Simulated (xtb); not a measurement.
Geometry relaxation, with input and output: CH5FNOSi (part 1 of 5)

The run: geometry relaxation of CH5FNOSi, multiplicity 2, SMILES C[N][SiH](O)F. Method and program: GFN1-xTB (xtb 6.7.1 later snapshot).

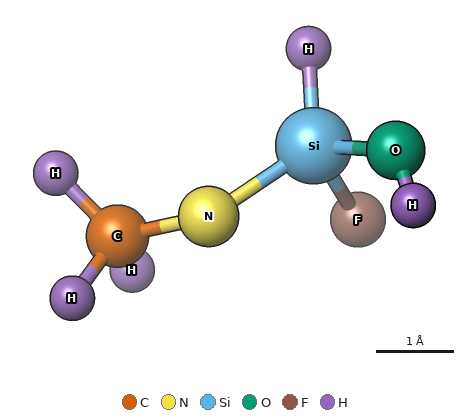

The structure as given in the input (ball-and-stick view, seen at a tilt).

### Input (mol.xyz)
```
10
start
C     -1.46879000     0.68867000    -0.47103000
N     -0.56816000    -0.08960000     0.24339000
Si     1.15358000    -0.09963000     0.26286000
O      1.62794000    -1.23495000     1.33553000
F      1.46290000    -0.67069000    -1.32934000
H     -2.54498000     0.25389000    -0.31018000
H     -1.29176000     0.58922000    -1.49351000
H     -1.64859000     1.78818000    -0.16312000
H      1.90715000     1.00258000     0.44737000
H      1.29572000    -2.04752000     1.40961000
```

### File detailed.inp
```
$opt
   engine=rf
$end
```

Run on 1 thread of Arm Neoverse V1, 24 GiB of memory available, shared host.

Launched with:
```bash
xtb mol.xyz -I detailed.inp --opt normal --gfn 1 -u 1 | tee xtb.out
```

### Log
```
* xtb version 6.7.1
   ID    Z sym.   atoms
    1    6 C      1
    2    7 N      2
    3   14 Si     3
    4    8 O      4
    5    9 F      5
    6    1 H      6-10

           -------------------------------------------------
          |                Calculation Setup                |
           -------------------------------------------------

          program call               : xtb mol.xyz -I detailed.inp --opt normal --gfn 1 -u 1
          coordinate file            : mol.xyz
          omp threads                :                     1

           -------------------------------------------------
          |                 G F N 1 - x T B                 |
           -------------------------------------------------

      * Hamiltonian:
        H0-scaling (s, p, d)           1.850000    2.250000    2.000000
        zeta-weighting                 0.000000
      * Dispersion:
        s8                             2.400000
        a1                             0.630000
        a2                             5.000000
        s9                             0.000000
      * Repulsion:
        kExp                           1.500000
        rExp                           1.000000
      * Coulomb:
        alpha                          2.000000
        third order                    atomic
        anisotropic                    false
      * Halogen bond correction:
        rad-scale                      1.300000
        damping                        0.440000

          ...................................................
          :                      SETUP                      :
          :.................................................:
          :  # basis functions                  36          :
          :  # atomic orbitals                  35          :
          :  # shells                           21          :
          :  # electrons                        31          :
          :  # halogen bonds                     0          :
          :  max. iterations                   250          :
          :  Hamiltonian                  GFN1-xTB          :
          :  restarted?                      false          :
          :  GBSA solvation                  false          :
          :  PC potential                    false          :
          :  electronic temp.          300.0000000     K    :
          :  accuracy                    1.0000000          :
          :  -> integral cutoff          0.2500000E+02      :
          :  -> integral neglect         0.1000000E-07      :
          :  -> SCF convergence          0.1000000E-05 Eh   :
          :  -> wf. convergence          0.2000000E-04 e    :
          :  Broyden damping             0.4000000          :
          :  net charge                          0          :
          :  unpaired electrons                  1          :
          ...................................................

 iter      E             dE          RMSdq      gap      omega  full diag
   1    -19.9127227 -0.199127E+02  0.733E+00    5.88       0.0  T
   2    -19.9287171 -0.159945E-01  0.440E+00    6.51       1.0  T
   3    -19.9216769  0.704023E-02  0.842E-01    6.39       1.0  T
   4    -19.9297674 -0.809048E-02  0.249E-01    6.58       1.0  T
   5    -19.9306698 -0.902429E-03  0.653E-02    6.55       1.0  T
   6    -19.9306891 -0.193011E-04  0.203E-02    6.55       1.6  T
   7    -19.9306895 -0.424585E-06  0.218E-03    6.54      14.5  T
   8    -19.9306895 -0.237490E-07  0.388E-04    6.55      81.6  T
   9    -19.9306895 -0.234685E-09  0.134E-04    6.54     235.6  T
  10    -19.9306895 -0.164139E-09  0.180E-05    6.54    1756.0  T

   *** convergence criteria satisfied after 10 iterations ***

         #    Occupation            Energy/Eh            Energy/eV
      -------------------------------------------------------------
         1        2.0000           -0.7948496             -21.6290
       ...           ...                  ...                  ...
        10        2.0000           -0.5204740             -14.1628
        11        2.0000           -0.5081479             -13.8274
        12        2.0000           -0.4982616             -13.5584
        13        2.0000           -0.4959271             -13.4949
        14        2.0000           -0.4823417             -13.1252
        15        1.9805           -0.3989490             -10.8560
        16        1.0195           -0.3915030             -10.6533 (HOMO)
        17                         -0.1509803              -4.1084 (LUMO)
        18                         -0.1300826              -3.5397
        19                         -0.1090995              -2.9687
        20                         -0.1035341              -2.8173
        21                         -0.0753052              -2.0492
       ...                                ...                  ...
        35                          1.8373453              49.9967
      -------------------------------------------------------------
                  HL-Gap            0.2405227 Eh            6.5450 eV
             Fermi-level           -0.3332338 Eh           -9.0678 eV

 SCC (total)                   0 d,  0 h,  0 min,  0.007 sec
 SCC setup                      ...        0 min,  0.000 sec (  1.073%)
 Dispersion                     ...        0 min,  0.000 sec (  0.467%)
 classical contributions        ...        0 min,  0.000 sec (  0.113%)
 integral evaluation            ...        0 min,  0.002 sec ( 21.612%)
 iterations                     ...        0 min,  0.003 sec ( 36.445%)
 molecular gradient             ...        0 min,  0.003 sec ( 37.773%)
 printout                       ...        0 min,  0.000 sec (  2.319%)

         :::::::::::::::::::::::::::::::::::::::::::::::::::::
         ::                     SUMMARY                     ::
         :::::::::::::::::::::::::::::::::::::::::::::::::::::
         :: total energy             -19.779874307907 Eh    ::
         :: gradient norm              0.192791994727 Eh/a0 ::
         :: HOMO-LUMO gap              6.544956151904 eV    ::
         ::.................................................::
         :: SCC energy               -19.930689544304 Eh    ::
         :: -> electrostatic           0.064920748206 Eh    ::
         :: repulsion energy           0.153615000616 Eh    ::
         :: dispersion energy         -0.002799764220 Eh    ::
         :: halogen bond corr.         0.000000000000 Eh    ::
         :: add. restraining           0.000000000000 Eh    ::
         :: total charge              -0.000000000000 e     ::
         :::::::::::::::::::::::::::::::::::::::::::::::::::::

      -----------------------------------------------------------
     |                   =====================                   |
     |                        A N C O P T                        |
     |                   =====================                   |
     |               Approximate Normal Coordinate               |
     |                Rational Function Optimizer                |
      -----------------------------------------------------------

          ...................................................
          :                      SETUP                      :
          :.................................................:
          :   optimization level            normal          :
          :   max. optcycles                   200          :
          :   ANC micro-cycles                  20          :
          :   degrees of freedom                24          :
          :.................................................:
          :   RF solver                   davidson          :
          :   write xtbopt.log                true          :
          :   linear?                        false          :
          :   energy convergence         0.5000000E-05 Eh   :
          :   grad. convergence          0.1000000E-02 Eh/α :
          :   maximum RF displ.          1.0000000          :
          :   Hlow (freq-cutoff)         0.1000000E-01      :
          :   Hmax (freq-cutoff)         5.0000000          :
          :   S6 in model hess.         20.0000000          :
          ...................................................

generating ANC from exact Hessian ...
Using Lindh-Hessian (1995)
 Shifting diagonal of input Hessian by    5.8697053520051033E-003
 Lowest  eigenvalues of input Hessian
    0.000000    0.000000    0.000000    0.000000    0.000000    0.000000
    0.010000    0.019058    0.020437    0.034959    0.056524    0.062653
    0.071215    0.077579    0.094923    0.106802    0.132542    0.180132
 Highest eigenvalues
    1.121084    1.149748    1.236357    1.385457    1.690259    2.014598

........................................................................
.............................. CYCLE    1 ..............................
........................................................................

 iter      E             dE          RMSdq      gap      omega  full diag
   1    -19.9306895 -0.199307E+02  0.563E-06    6.54       0.0  T
   2    -19.9306895 -0.166978E-12  0.234E-06    6.54   13517.2  T
   3    -19.9306895 -0.710543E-13  0.169E-06    6.54   18702.4  T
     SCC iter.                  ...        0 min,  0.001 sec
     gradient                   ...        0 min,  0.003 sec
 * total energy  :   -19.7798743 Eh     change       -0.1247003E-11 Eh
   gradient norm :     0.1927920 Eh/α   predicted     0.0000000E+00 (-100.00%)
   displ. norm   :     0.2585212 α      lambda       -0.3260327E-01
   maximum displ.:     0.0982579 α      in ANC's #7, #8, #12, ...

........................................................................
.............................. CYCLE    2 ..............................
........................................................................

 iter      E             dE          RMSdq      gap      omega  full diag
   1    -19.9317192 -0.199317E+02  0.174E-01    6.54       0.0  T
   2    -19.9319143 -0.195100E-03  0.742E-02    6.51       1.0  T
   3    -19.9319542 -0.399146E-04  0.446E-02    6.51       1.0  T
   4    -19.9319671 -0.129536E-04  0.122E-02    6.51       2.6  T
   5    -19.9319672 -0.632184E-07  0.394E-03    6.50       8.0  T
   6    -19.9319672 -0.249627E-07  0.481E-04    6.50      65.8  T
   7    -19.9319672 -0.120262E-08  0.145E-04    6.51     218.0  T
   8    -19.9319672 -0.716618E-10  0.216E-05    6.51    1464.1  T
     SCC iter.                  ...        0 min,  0.002 sec
     gradient                   ...        0 min,  0.003 sec
 * total energy  :   -19.8008939 Eh     change       -0.2101955E-01 Eh
   gradient norm :     0.0673771 Eh/α   predicted    -0.1739112E-01 ( -17.26%)
   displ. norm   :     0.2227715 α      lambda       -0.8753059E-02
   maximum displ.:     0.1000756 α      in ANC's #4, #3, #16, ...

........................................................................
.............................. CYCLE    3 ..............................
........................................................................

 iter      E             dE          RMSdq      gap      omega  full diag
   1    -19.9391194 -0.199391E+02  0.170E-01    6.51       0.0  T
   2    -19.9393547 -0.235300E-03  0.731E-02    6.51       1.0  T
   3    -19.9393976 -0.429615E-04  0.421E-02    6.51       1.0  T
   4    -19.9394071 -0.948598E-05  0.123E-02    6.51       2.6  T
   5    -19.9394072 -0.118035E-06  0.324E-03    6.51       9.8  T
   6    -19.9394073 -0.157813E-07  0.522E-04    6.51      60.6  T
   7    -19.9394073 -0.133953E-08  0.117E-04    6.51     270.2  T
   8    -19.9394073 -0.606413E-10  0.164E-05    6.51    1934.0  T
     SCC iter.                  ...        0 min,  0.002 sec
     gradient                   ...        0 min,  0.003 sec
 * total energy  :   -19.8060726 Eh     change       -0.5178729E-02 Eh
   gradient norm :     0.0308748 Eh/α   predicted    -0.4593733E-02 ( -11.30%)
   displ. norm   :     0.1888825 α      lambda       -0.2369670E-02
   maximum displ.:     0.1117866 α      in ANC's #3, #4, #2, ...

........................................................................
.............................. CYCLE    4 ..............................
........................................................................

 iter      E             dE          RMSdq      gap      omega  full diag
   1    -19.9407791 -0.199408E+02  0.101E-01    6.52       0.0  T
   2    -19.9408685 -0.894539E-04  0.433E-02    6.52       1.0  T
   3    -19.9408827 -0.141810E-04  0.257E-02    6.52       1.2  T
   4    -19.9408858 -0.310850E-05  0.797E-03    6.52       4.0  T
   5    -19.9408859 -0.451064E-07  0.164E-03    6.52      19.2  T
   6    -19.9408859 -0.650357E-08  0.267E-04    6.52     118.5  T
   7    -19.9408859 -0.261032E-09  0.657E-05    6.52     481.6  T
   8    -19.9408859 -0.149498E-10  0.697E-06    6.52    4538.3  T
     SCC iter.                  ...        0 min,  0.002 sec
     gradient                   ...        0 min,  0.003 sec
 * total energy  :   -19.8077587 Eh     change       -0.1686141E-02 Eh
   gradient norm :     0.0270161 Eh/α   predicted    -0.1227104E-02 ( -27.22%)
   displ. norm   :     0.2892374 α      lambda       -0.2192519E-02
   maximum displ.:     0.1834752 α      in ANC's #3, #2, #4, ...

........................................................................
.............................. CYCLE    5 ..............................
........................................................................
```

Run time: the xtb run behind this (10 atoms in its input) took 0.16 s on one thread of Arm Neoverse V1. The machine was shared with other jobs, which can slow a run.
